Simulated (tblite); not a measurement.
## C4H7FO2Si: nudged elastic band

C4H7FO2Si, SMILES FC1=CO[SiH2]OCC1, computed with GFN2-xTB climbing-image nudged elastic band, gas phase (tblite 0.8.0).

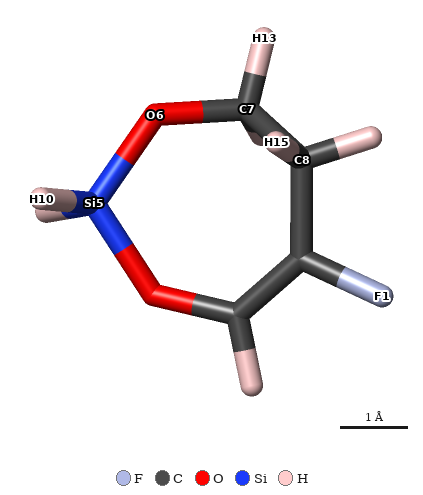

Fig. 1: The structure (stick view, seen at a tilt; atoms are numbered from 1 in the order of the input). Bond lengths as drawn: C–C 1.33 to 1.53 Å, C–F 1.37 Å, C–H 1.08 to 1.10 Å, C–O 1.34 to 1.40 Å, H–Si 1.45 to 1.46 Å and O–Si 1.62 to 1.64 Å.

**Summary**

```json
{"quantity": "outcome", "value": "converged"}
{"quantity": "forward barrier", "value": "0.010 eV"}
{"quantity": "hardware", "value": "1 CPU thread, shared host"}
{"quantity": "wall time", "value": "0.97 s"}
{"quantity": "peak memory", "value": "0.19 GiB"}
```

**Input**
```
{"job": {"xc": "GFN2-xTB", "basis": "xTB", "kind": "neb"}, "charge": 0, "multiplicity": 1}
F     -2.184921     1.704855     0.628290
C     -1.047986     1.018871     0.306823
C     -0.176024     1.668459    -0.456125
O      0.997292     1.216980    -0.920316
Si     1.886287    -0.130403    -0.647086
O      1.001007    -1.335286    -0.014481
C     -0.397172    -1.420208     0.019161
C     -1.009182    -0.346703     0.921147
H     -0.408133     2.674348    -0.787266
H      2.905683     0.116202     0.360189
H      2.338158    -0.426403    -1.998494
H     -0.811763    -1.341694    -0.991777
H     -0.636765    -2.410533     0.420329
H     -2.036586    -0.623831     1.166828
H     -0.433785    -0.318765     1.852429
```

The first line tells a small driver script what to run in tblite; the rest is the geometry in Å.

Command:
```bash
OMP_NUM_THREADS=1 python <driver script> task.json out
```

**Output**
```
image   E - E0 / eV
  0       0.0000
  1       0.0057
  2       0.0096
  3       0.0077
  4       0.0024
  5      -0.0025
  6      -0.0082
```

Hardware used: one thread of Intel Xeon Platinum 8488C. The machine was shared with other jobs.
